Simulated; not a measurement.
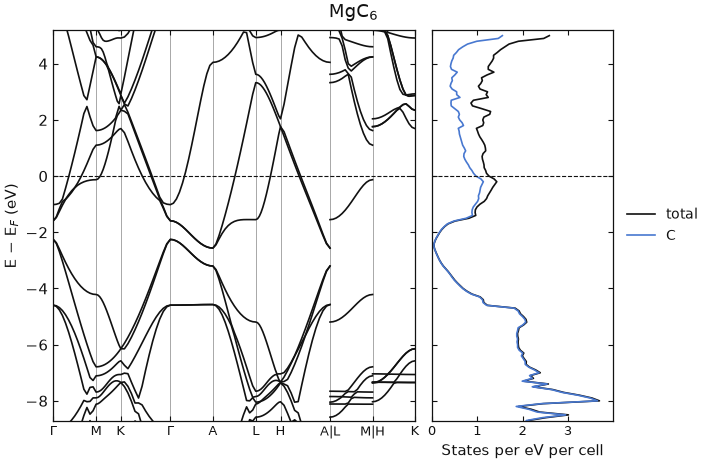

Band structure and density of states. Energies are counted from the Fermi level. The partial curves are projected on Löwdin-orthogonalised atomic shells; they sum to less than the total at higher energies, where shells without a projector contribute.

System: MgC₆, space group P6/mmm, 7 atoms in the cell.

```
Mg C
1.0
     4.35255    0.00000    0.00000
    -2.17627    3.76942    0.00000
     0.00000    0.00000    3.79676
Mg C
1 6
Direct
  0.00000 0.00000 0.50000
  0.33503 0.33503 0.00000
  0.00000 0.66497 0.00000
  0.66497 0.00000 0.00000
  0.00000 0.33503 0.00000
  0.66497 0.66497 0.00000
  0.33503 0.00000 0.00000
```

Level of theory: DFT PBE+D3(BJ), scalar-relativistic, plane waves, PAW, no spin polarisation, 12×12×10 k mesh.

### Does this material conduct, going by its bands?

A metal: 3 bands cross the Fermi level along this path.

### On which lines of the path do bands cross the Fermi level?

Bands cross the Fermi level on Γ–M, M–K, K–Γ, Γ–A, A–L, L–H and H–A, and not on L–M and H–K.

The structure is an invented one, so it need not be a known or stable phase.

The PBE+D3(BJ) single point behind this (7 atoms in its input) needed 43 s of wall time on one thread of Intel Xeon 6975P-C (Granite Rapids), with a peak memory of 0.52 GiB. Launch command: `dft run input.yaml --threads 1 --pin off --max-ram 2048MiB --backend cpu --events-out ev --progress --plain --runs-dir out`. The host was shared, and the program was a development build.
